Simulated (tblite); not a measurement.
C₆H₄F₃ (charge +1): geometry relaxation

C₆H₄F₃, charge +1, computed with GFN2-xTB geometry optimisation, gas phase (tblite 0.8.0).

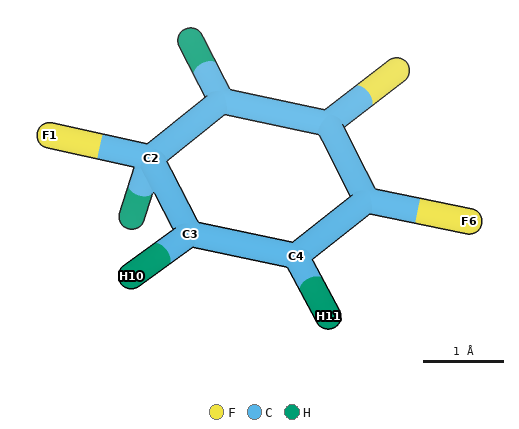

Fig. 1: The input geometry (stick view, seen at a tilt; atoms are numbered from 1 in the order of the input). Bond lengths as drawn: C–C 1.37 to 1.41 Å, C–F 1.30 to 1.34 Å and C–H 1.02 to 1.11 Å.

Input file
```
{"job": {"kind": "relax", "xc": "GFN2-xTB", "basis": "xTB"}, "charge": 1, "multiplicity": 1}
F     -2.191600     1.562400     0.203000
C     -1.145800     0.798600     0.081300
C     -1.277500    -0.595800     0.045100
C     -0.164400    -1.378700    -0.087900
C      1.097300    -0.824600    -0.100600
F      2.176700    -1.576200    -0.225300
C      1.238900     0.573100    -0.057700
F      2.463400     1.104600    -0.083700
C      0.131400     1.377600     0.059900
H     -2.306400    -1.019700     0.084100
H     -0.249900    -2.484600    -0.125900
H      0.227200     2.461200     0.110200
H     -1.343600     0.845100    -0.919200
```

The first line tells a small driver script what to run in tblite; the rest is the geometry in Å.

Command:
```bash
OMP_NUM_THREADS=1 python <driver script> task.json out
```

Output
```
step      E/eV     max force
  0    -775.33977    5.178
  1    -775.87444    1.832
  2    -776.06355    1.721
  3    -776.27270    1.220
  4    -776.31982    0.963
  5    -776.36373    0.357
  6    -776.37856    0.349
  7    -776.39760    0.338
  8    -776.40531    0.271
  9    -776.41127    0.240
 10    -776.41890    0.244
 11    -776.42749    0.270
 12    -776.43355    0.179
 13    -776.43701    0.136
 14    -776.43903    0.139
 15    -776.44063    0.093
 16    -776.44145    0.061
 17    -776.44173    0.042
 18    -776.44192    0.035
 19    -776.44215    0.047
 20    -776.44238    0.041
 21    -776.44260    0.039
 22    -776.44282    0.039
 23    -776.44312    0.054
 24    -776.44345    0.057
 25    -776.44364    0.033
 26    -776.44370    0.021
 27    -776.44375    0.021
 28    -776.44382    0.029
 29    -776.44393    0.039
 30    -776.44405    0.035
 31    -776.44413    0.016
 32    -776.44417    0.014
 33    -776.44419    0.016
 34    -776.44423    0.018
 35    -776.44426    0.013
 36    -776.44429    0.016
 37    -776.44431    0.014
 38    -776.44433    0.009
```

Trajectory as extended XYZ (Å, eV, eV/Å), 17 of the 39 frames kept, from step=0 to step=38
```
13
Properties=species:S:1:pos:R:3:forces:R:3 step=0 energy=-775.33977
F    -2.1916    1.5624    0.2030   -2.5410   1.9500   2.3540
C    -1.1458    0.7986    0.0813    0.7380   0.0280   1.4750
C    -1.2775   -0.5958    0.0451   -1.5250  -2.2400   0.5550
C    -0.1644   -1.3787   -0.0879   -0.4400  -1.6980   0.1560
C     1.0973   -0.8246   -0.1006    1.2070  -0.3020  -0.3440
F     2.1767   -1.5762   -0.2253   -0.7300   0.3690   0.1710
C     1.2389    0.5731   -0.0577    1.0320   0.7380   0.1910
F     2.4634    1.1046   -0.0837   -0.8710  -0.2670  -0.0460
C     0.1314    1.3776    0.0599    1.7760   1.2860   0.4820
H    -2.3064   -1.0197    0.0841    0.8250   0.1510   0.0440
H    -0.2499   -2.4846   -0.1259    0.0220   0.7790  -0.0230
H     0.2272    2.4612    0.1102    0.1210  -0.1040   0.1020
H    -1.3436    0.8451   -0.9192    0.3870  -0.6900  -5.1170
13
Properties=species:S:1:pos:R:3:forces:R:3 step=2 energy=-776.06355
F    -2.2402    1.6017    0.2722    0.3160  -0.1580   1.2590
C    -1.1513    0.8072    0.0839   -0.7020   0.4140  -1.5160
C    -1.2954   -0.6406    0.0622    0.0820   0.3840   0.3570
C    -0.1697   -1.4058   -0.0818    0.0580  -0.0100   0.1690
C     1.1056   -0.8265   -0.1085   -0.0210  -0.0420  -0.0810
F     2.1670   -1.5732   -0.2215   -0.1720   0.0350   0.0540
C     1.2582    0.5833   -0.0515   -0.0170  -0.0370   0.1360
F     2.4537    1.1029   -0.0860    0.3660   0.0970  -0.0640
C     0.1686    1.4001    0.0764   -0.4540  -0.0640   0.3440
H    -2.2978   -1.0228    0.0866   -0.2210  -0.3450   0.1230
H    -0.2497   -2.4758   -0.1275    0.0180  -0.3110  -0.0460
H     0.2330    2.4691    0.1143    0.2430   0.4090   0.1590
H    -1.3262    0.8235   -1.0357    0.5040  -0.3710  -0.8950
13
Properties=species:S:1:pos:R:3:forces:R:3 step=5 energy=-776.36373
F    -2.2151    1.5884    0.3973    0.1870  -0.1860   0.0640
C    -1.1932    0.8342   -0.0282    0.3160  -0.1620  -0.0290
C    -1.3024   -0.6288    0.0843    0.0160  -0.2030  -0.2730
C    -0.1798   -1.4086   -0.0612   -0.0700   0.0150   0.0390
C     1.0984   -0.8206   -0.1125   -0.0600   0.0170   0.0780
F     2.1548   -1.5742   -0.2177   -0.2310   0.1630   0.0140
C     1.2531    0.5977   -0.0367   -0.0970   0.0090  -0.0330
F     2.4668    1.1044   -0.0884   -0.2170  -0.0410   0.1110
C     0.1517    1.4115    0.0947    0.1620   0.0160  -0.3180
H    -2.3019   -1.0536    0.1045    0.1060  -0.0280   0.1710
H    -0.2477   -2.4942   -0.1278   -0.0030   0.2250   0.1370
H     0.2574    2.4917    0.1362    0.0230  -0.0590   0.1750
H    -1.2859    0.7951   -1.1612   -0.1330   0.2350  -0.1370
13
Properties=species:S:1:pos:R:3:forces:R:3 step=7 energy=-776.39760
F    -2.1851    1.5632    0.4199   -0.1400   0.0630   0.0360
C    -1.1793    0.8261   -0.0557   -0.0140  -0.0630   0.1220
C    -1.3045   -0.6294    0.0665    0.0690  -0.2270  -0.1290
C    -0.1855   -1.4052   -0.0547    0.0640  -0.1180  -0.0610
C     1.0886   -0.8144   -0.1062   -0.0590  -0.0120  -0.0410
F     2.1406   -1.5661   -0.2166   -0.0520   0.0590   0.0500
C     1.2434    0.6008   -0.0370    0.1380  -0.0790  -0.1040
F     2.4558    1.1015   -0.0800    0.0150   0.0280   0.1170
C     0.1505    1.4155    0.0727    0.2180  -0.0020  -0.1400
H    -2.2953   -1.0626    0.1213   -0.0230   0.0260   0.0920
H    -0.2474   -2.4857   -0.1171   -0.0090   0.0310   0.1510
H     0.2642    2.4888    0.1540   -0.0400   0.0580   0.0850
H    -1.2903    0.8105   -1.1839   -0.1670   0.2340  -0.1770
13
Properties=species:S:1:pos:R:3:forces:R:3 step=10 energy=-776.41890
F    -2.1765    1.5496    0.4364    0.0010  -0.0370   0.0030
C    -1.1739    0.8173   -0.0700   -0.1020   0.1000  -0.1980
C    -1.3026   -0.6426    0.0437   -0.0310   0.1530   0.0590
C    -0.1839   -1.4131   -0.0584   -0.0360   0.0150  -0.0600
C     1.0812   -0.8122   -0.1100    0.1300  -0.0320  -0.1400
F     2.1326   -1.5597   -0.2095    0.1630  -0.1170   0.0590
C     1.2495    0.5983   -0.0496   -0.0170   0.0970  -0.0590
F     2.4584    1.1024   -0.0609    0.1540  -0.0250   0.0650
C     0.1607    1.4171    0.0461   -0.1540  -0.0380   0.0750
H    -2.2940   -1.0659    0.1416   -0.0200   0.0120   0.0000
H    -0.2471   -2.4874   -0.0922    0.0330  -0.2090   0.0990
H     0.2640    2.4904    0.1734   -0.0340  -0.0610  -0.0270
H    -1.3125    0.8489   -1.2074   -0.0860   0.1410   0.1250
13
Properties=species:S:1:pos:R:3:forces:R:3 step=12 energy=-776.43355
F    -2.1762    1.5402    0.4479    0.0640  -0.0590   0.0150
C    -1.1787    0.8172   -0.0901   -0.0120   0.0710  -0.1640
C    -1.3022   -0.6465    0.0292    0.0250   0.1240   0.0730
C    -0.1832   -1.4215   -0.0680   -0.0140   0.0800  -0.0080
C     1.0850   -0.8137   -0.1258    0.0940  -0.0420  -0.1080
F     2.1394   -1.5632   -0.1982    0.0670  -0.0510   0.0450
C     1.2576    0.6013   -0.0663   -0.1150   0.0130   0.0140
F     2.4720    1.1013   -0.0390   -0.0640  -0.0860   0.0080
C     0.1622    1.4157    0.0304   -0.1010  -0.0680   0.1090
H    -2.2948   -1.0656    0.1576    0.0610   0.0270  -0.0510
H    -0.2443   -2.5035   -0.0625    0.0520   0.0440   0.0400
H     0.2594    2.4875    0.1863   -0.0250  -0.1020  -0.0720
H    -1.3404    0.8939   -1.2183   -0.0340   0.0490   0.0980
13
Properties=species:S:1:pos:R:3:forces:R:3 step=14 energy=-776.43903
F    -2.1740    1.5350    0.4524   -0.0140   0.0130   0.0450
C    -1.1812    0.8200   -0.1024    0.0040  -0.0150   0.0560
C    -1.3001   -0.6425    0.0277    0.0380  -0.0110  -0.0080
C    -0.1827   -1.4205   -0.0717    0.0550   0.0240   0.0080
C     1.0899   -0.8163   -0.1363   -0.0170  -0.0200  -0.0160
F     2.1451   -1.5668   -0.1922   -0.0070   0.0100   0.0140
C     1.2555    0.6014   -0.0711   -0.0330  -0.0960   0.0180
F     2.4723    1.0964   -0.0314   -0.0990  -0.0440  -0.0020
C     0.1587    1.4121    0.0307    0.0270  -0.0360   0.0210
H    -2.2917   -1.0637    0.1600    0.0650   0.0320  -0.0400
H    -0.2406   -2.5053   -0.0506    0.0280   0.1350   0.0190
H     0.2564    2.4815    0.1866   -0.0120  -0.0240  -0.0410
H    -1.3519    0.9116   -1.2184   -0.0370   0.0330  -0.0730
13
Properties=species:S:1:pos:R:3:forces:R:3 step=17 energy=-776.44173
F    -2.1728    1.5321    0.4596   -0.0130   0.0090   0.0340
C    -1.1828    0.8207   -0.1063   -0.0180   0.0090   0.0170
C    -1.2961   -0.6406    0.0246   -0.0010   0.0000  -0.0340
C    -0.1794   -1.4177   -0.0730   -0.0020   0.0000   0.0040
C     1.0921   -0.8195   -0.1422    0.0080  -0.0070   0.0410
F     2.1480   -1.5684   -0.1880    0.0080  -0.0090  -0.0090
C     1.2519    0.5953   -0.0726    0.0130   0.0000   0.0080
F     2.4664    1.0908   -0.0269    0.0080   0.0060  -0.0040
C     0.1576    1.4076    0.0306   -0.0080   0.0080  -0.0270
H    -2.2853   -1.0610    0.1585    0.0000  -0.0110  -0.0260
H    -0.2365   -2.4980   -0.0417    0.0000  -0.0130   0.0050
H     0.2545    2.4765    0.1840    0.0140   0.0030  -0.0200
H    -1.3616    0.9251   -1.2233   -0.0090   0.0050   0.0110
13
Properties=species:S:1:pos:R:3:forces:R:3 step=19 energy=-776.44215
F    -2.1742    1.5327    0.4634    0.0210  -0.0190   0.0170
C    -1.1845    0.8214   -0.1047    0.0020   0.0160  -0.0320
C    -1.2957   -0.6405    0.0214   -0.0020   0.0140   0.0010
C    -0.1786   -1.4176   -0.0729   -0.0170   0.0100   0.0080
C     1.0930   -0.8205   -0.1396    0.0170   0.0000   0.0120
F     2.1489   -1.5692   -0.1882    0.0040  -0.0090   0.0040
C     1.2520    0.5941   -0.0720   -0.0060   0.0260   0.0080
F     2.4661    1.0906   -0.0268    0.0110   0.0070  -0.0060
C     0.1575    1.4072    0.0284   -0.0180   0.0050  -0.0010
H    -2.2842   -1.0613    0.1559   -0.0140  -0.0200  -0.0300
H    -0.2359   -2.4974   -0.0401   -0.0050  -0.0300  -0.0010
H     0.2553    2.4762    0.1817    0.0140  -0.0040  -0.0250
H    -1.3639    0.9273   -1.2233   -0.0080   0.0050   0.0460
13
Properties=species:S:1:pos:R:3:forces:R:3 step=21 energy=-776.44260
F    -2.1742    1.5321    0.4698    0.0290  -0.0230   0.0030
C    -1.1862    0.8230   -0.1044    0.0210  -0.0090  -0.0150
C    -1.2956   -0.6396    0.0176    0.0020  -0.0100   0.0310
C    -0.1782   -1.4173   -0.0721   -0.0060  -0.0010   0.0100
C     1.0946   -0.8215   -0.1355   -0.0070   0.0070  -0.0200
F     2.1502   -1.5708   -0.1879   -0.0130   0.0080   0.0210
C     1.2518    0.5938   -0.0707    0.0040   0.0090   0.0010
F     2.4660    1.0908   -0.0270   -0.0010   0.0110  -0.0040
C     0.1567    1.4069    0.0257    0.0080   0.0040   0.0220
H    -2.2835   -1.0630    0.1502   -0.0160  -0.0120  -0.0330
H    -0.2355   -2.4978   -0.0382   -0.0100  -0.0060  -0.0060
H     0.2573    2.4757    0.1769    0.0080   0.0070  -0.0250
H    -1.3675    0.9307   -1.2211   -0.0190   0.0130   0.0150
13
Properties=species:S:1:pos:R:3:forces:R:3 step=24 energy=-776.44345
F    -2.1693    1.5270    0.4834   -0.0030   0.0090   0.0110
C    -1.1861    0.8234   -0.1053    0.0070  -0.0310   0.0470
C    -1.2956   -0.6401    0.0147    0.0010  -0.0280   0.0090
C    -0.1780   -1.4176   -0.0690    0.0130  -0.0180  -0.0030
C     1.0958   -0.8219   -0.1310   -0.0270   0.0060  -0.0090
F     2.1505   -1.5722   -0.1832   -0.0120   0.0170   0.0270
C     1.2522    0.5941   -0.0686    0.0210  -0.0200  -0.0160
F     2.4658    1.0930   -0.0276   -0.0010   0.0030  -0.0030
C     0.1571    1.4068    0.0232    0.0240   0.0020   0.0070
H    -2.2841   -1.0678    0.1339    0.0030   0.0170  -0.0120
H    -0.2362   -2.4988   -0.0350   -0.0030   0.0200  -0.0100
H     0.2624    2.4764    0.1638   -0.0110   0.0170  -0.0050
H    -1.3787    0.9408   -1.2161   -0.0120   0.0070  -0.0410
13
Properties=species:S:1:pos:R:3:forces:R:3 step=26 energy=-776.44370
F    -2.1677    1.5258    0.4876    0.0020   0.0030   0.0130
C    -1.1854    0.8223   -0.1036   -0.0020  -0.0010   0.0080
C    -1.2955   -0.6415    0.0148    0.0000   0.0010  -0.0080
C    -0.1778   -1.4183   -0.0682    0.0000  -0.0020  -0.0090
C     1.0953   -0.8217   -0.1301   -0.0010   0.0010   0.0060
F     2.1500   -1.5718   -0.1802    0.0020   0.0040   0.0210
C     1.2532    0.5939   -0.0688    0.0000   0.0010  -0.0130
F     2.4662    1.0940   -0.0283    0.0050  -0.0090  -0.0070
C     0.1582    1.4068    0.0232   -0.0020  -0.0010  -0.0060
H    -2.2847   -1.0686    0.1279    0.0000   0.0120   0.0020
H    -0.2368   -2.4989   -0.0350    0.0040  -0.0020  -0.0100
H     0.2635    2.4775    0.1591   -0.0140  -0.0010   0.0030
H    -1.3825    0.9437   -1.2152    0.0050  -0.0060   0.0000
13
Properties=species:S:1:pos:R:3:forces:R:3 step=28 energy=-776.44382
F    -2.1674    1.5262    0.4888    0.0120  -0.0090   0.0070
C    -1.1853    0.8218   -0.1021    0.0000   0.0150  -0.0210
C    -1.2955   -0.6419    0.0147   -0.0020   0.0130  -0.0060
C    -0.1777   -1.4187   -0.0688   -0.0070   0.0070  -0.0070
C     1.0948   -0.8215   -0.1297    0.0120  -0.0010   0.0030
F     2.1499   -1.5712   -0.1777    0.0070  -0.0040   0.0190
C     1.2536    0.5939   -0.0699   -0.0120   0.0110  -0.0020
F     2.4668    1.0935   -0.0294    0.0030  -0.0090  -0.0100
C     0.1585    1.4068    0.0232   -0.0090   0.0000  -0.0080
H    -2.2851   -1.0675    0.1271   -0.0070   0.0010   0.0040
H    -0.2367   -2.4990   -0.0365    0.0040  -0.0110  -0.0090
H     0.2622    2.4778    0.1586   -0.0090  -0.0070   0.0030
H    -1.3822    0.9428   -1.2151    0.0070  -0.0070   0.0270
13
Properties=species:S:1:pos:R:3:forces:R:3 step=31 energy=-776.44413
F    -2.1628    1.5239    0.4997    0.0020  -0.0050  -0.0070
C    -1.1848    0.8216   -0.1003    0.0010   0.0080  -0.0140
C    -1.2955   -0.6421    0.0113   -0.0020   0.0030  -0.0010
C    -0.1779   -1.4192   -0.0713   -0.0020   0.0040  -0.0020
C     1.0946   -0.8212   -0.1267    0.0080  -0.0060  -0.0050
F     2.1507   -1.5701   -0.1642    0.0050  -0.0090   0.0120
C     1.2537    0.5944   -0.0737   -0.0040  -0.0020   0.0150
F     2.4682    1.0910   -0.0339   -0.0060   0.0050  -0.0140
C     0.1586    1.4069    0.0198    0.0010   0.0040  -0.0030
H    -2.2866   -1.0650    0.1205   -0.0030  -0.0120   0.0070
H    -0.2355   -2.5000   -0.0405   -0.0020   0.0010  -0.0070
H     0.2584    2.4781    0.1540    0.0080   0.0040   0.0070
H    -1.3855    0.9447   -1.2117   -0.0080   0.0030   0.0110
13
Properties=species:S:1:pos:R:3:forces:R:3 step=33 energy=-776.44419
F    -2.1615    1.5227    0.5023   -0.0080   0.0050  -0.0040
C    -1.1846    0.8219   -0.1011   -0.0010  -0.0050   0.0090
C    -1.2956   -0.6420    0.0101    0.0010  -0.0040  -0.0010
C    -0.1779   -1.4191   -0.0717    0.0030  -0.0020  -0.0040
C     1.0950   -0.8215   -0.1263   -0.0020  -0.0020   0.0020
F     2.1512   -1.5705   -0.1610    0.0000  -0.0040   0.0090
C     1.2536    0.5943   -0.0735    0.0040  -0.0050   0.0030
F     2.4680    1.0910   -0.0350   -0.0020   0.0070  -0.0090
C     0.1587    1.4071    0.0186    0.0030   0.0010   0.0030
H    -2.2867   -1.0655    0.1192    0.0060  -0.0050   0.0050
H    -0.2354   -2.5000   -0.0407   -0.0030   0.0050  -0.0070
H     0.2586    2.4782    0.1531    0.0090   0.0040   0.0050
H    -1.3876    0.9466   -1.2107   -0.0100   0.0040  -0.0120
13
Properties=species:S:1:pos:R:3:forces:R:3 step=36 energy=-776.44429
F    -2.1615    1.5227    0.5032   -0.0030   0.0030   0.0000
C    -1.1847    0.8221   -0.1008   -0.0030  -0.0010   0.0020
C    -1.2955   -0.6421    0.0093    0.0040   0.0020   0.0010
C    -0.1777   -1.4190   -0.0733    0.0010   0.0000   0.0000
C     1.0956   -0.8221   -0.1254   -0.0020   0.0060   0.0100
F     2.1517   -1.5716   -0.1549   -0.0070   0.0020   0.0020
C     1.2537    0.5938   -0.0731    0.0000   0.0050  -0.0150
F     2.4678    1.0918   -0.0390    0.0020   0.0020   0.0020
C     0.1591    1.4074    0.0182   -0.0050  -0.0070   0.0070
H    -2.2864   -1.0665    0.1195    0.0090   0.0000   0.0010
H    -0.2357   -2.4997   -0.0439   -0.0030  -0.0030  -0.0040
H     0.2596    2.4788    0.1537    0.0060  -0.0120  -0.0010
H    -1.3901    0.9474   -1.2103    0.0000   0.0020  -0.0040
13
Properties=species:S:1:pos:R:3:forces:R:3 step=38 energy=-776.44433
F    -2.1617    1.5231    0.5036    0.0010  -0.0030  -0.0010
C    -1.1849    0.8222   -0.1001   -0.0020   0.0040  -0.0070
C    -1.2953   -0.6421    0.0092    0.0000   0.0030   0.0010
C    -0.1776   -1.4190   -0.0741   -0.0020   0.0020   0.0040
C     1.0956   -0.8220   -0.1244    0.0010   0.0020   0.0010
F     2.1515   -1.5718   -0.1519   -0.0020   0.0020   0.0010
C     1.2538    0.5939   -0.0739   -0.0020   0.0030  -0.0060
F     2.4678    1.0922   -0.0409   -0.0010   0.0010   0.0020
C     0.1590    1.4072    0.0187   -0.0020  -0.0030   0.0000
H    -2.2858   -1.0667    0.1195    0.0010  -0.0030   0.0000
H    -0.2361   -2.4997   -0.0460   -0.0010  -0.0020  -0.0020
H     0.2602    2.4784    0.1538    0.0040  -0.0070   0.0000
H    -1.3908    0.9473   -1.2102    0.0040   0.0010   0.0080
```

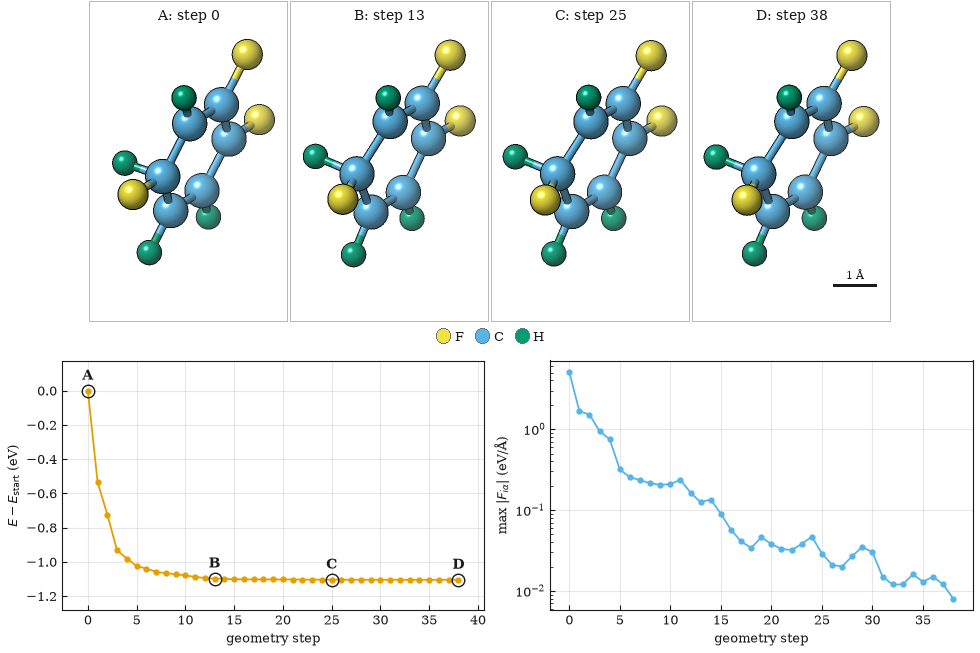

Fig. 2: Frames of the relaxation (ball-and-stick view, seen at a tilt) above the curves, on which the letters mark them (steps are counted from 0).

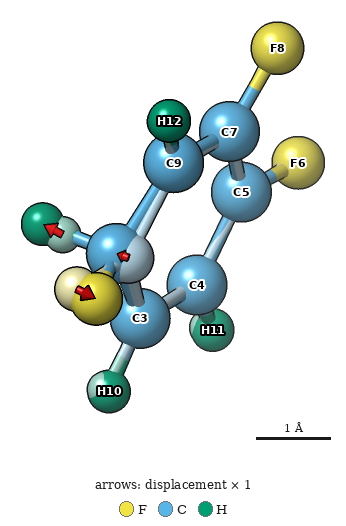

Fig. 3: Start (faint) and end (solid) with the displacements as red arrows, at true length (ball-and-stick view, seen at a tilt). The two geometries are laid on each other by the best rigid fit. The energy falls by 1.105 eV in 38 geometry steps. Largest force component: 5.1 eV/Å at the start, 0.008 eV/Å at the end. The largest moves after the best rigid fit, 0.31 Å, are those of F1 and H13. Largest moves by element: F 0.31 Å, H 0.31 Å, C 0.18 Å. Among the contacts that change: C2–H13 1.021 → 1.136 Å, C2–C3 1.401 → 1.473 Å, F1–C2 1.301 → 1.345 Å, C3–H10 1.113 → 1.083 Å. Among the angles that change: F1–C2–H13 84.8° → 104.5°, C3–C2–H13 90.1° → 99.7°, F1–C2–C3 120.7° → 115.5°. (Atoms are counted from 1 in the order of the input.)

Summary

```json
{"quantity": "outcome", "value": "converged"}
{"quantity": "total energy", "value": "−776.4443 eV"}
{"quantity": "hardware", "value": "1 CPU thread, shared host"}
{"quantity": "peak memory", "value": "0.39 GiB"}
```

Run time: a run of the GFN2-xTB geometry optimisation behind this (13 atoms in its input) took 0.49 s of wall time on one thread of Arm Neoverse V1. The machine was shared with other jobs, which can slow a run.
